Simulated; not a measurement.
# YSb: crystal structure

YSb in the cubic space group F4̄3m, with a = 6.793 Å. Cell and atoms were relaxed with LDA.

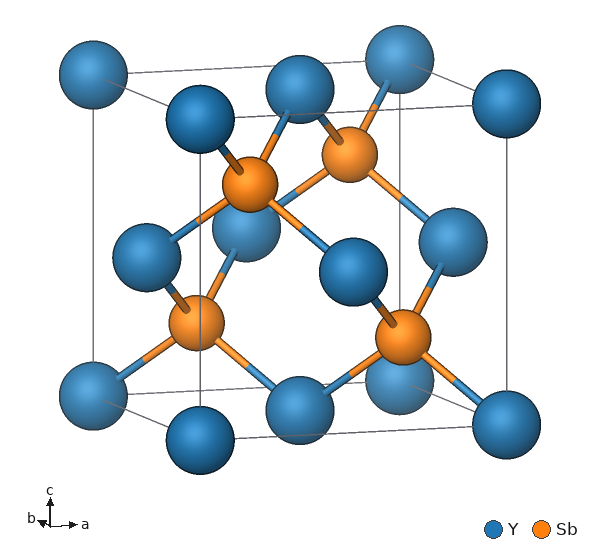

The picture shows more atoms than one cell owns: a corner is shared by eight cells, an edge by four and a face by two. That gives:

| element | place | drawn | share of each | atoms |
| --- | --- | --- | --- | --- |
| Y | at a corner | 8 | 1/8 | 1 |
| Y | on a face | 6 | 1/2 | 3 |
| Sb | inside | 4 | 1 | 4 |

So the cell holds 4 Y and 4 Sb, which is four formula units of YSb.

Its volume is 313.42 Å³ and the atoms in it weigh 842.66 u, so the density is 842.66 × 1.6605 / 313.42 = 4.46 g/cm³.

The structure was constructed for the calculation and doesn't come from an experiment.

Cost of the run (cell relaxation, LDA, YSb, 2 atoms, k-mesh 6×6×6, cutoff 420 eV): 2.9 s of wall time on 4 threads of Arm Neoverse V2, shared host.
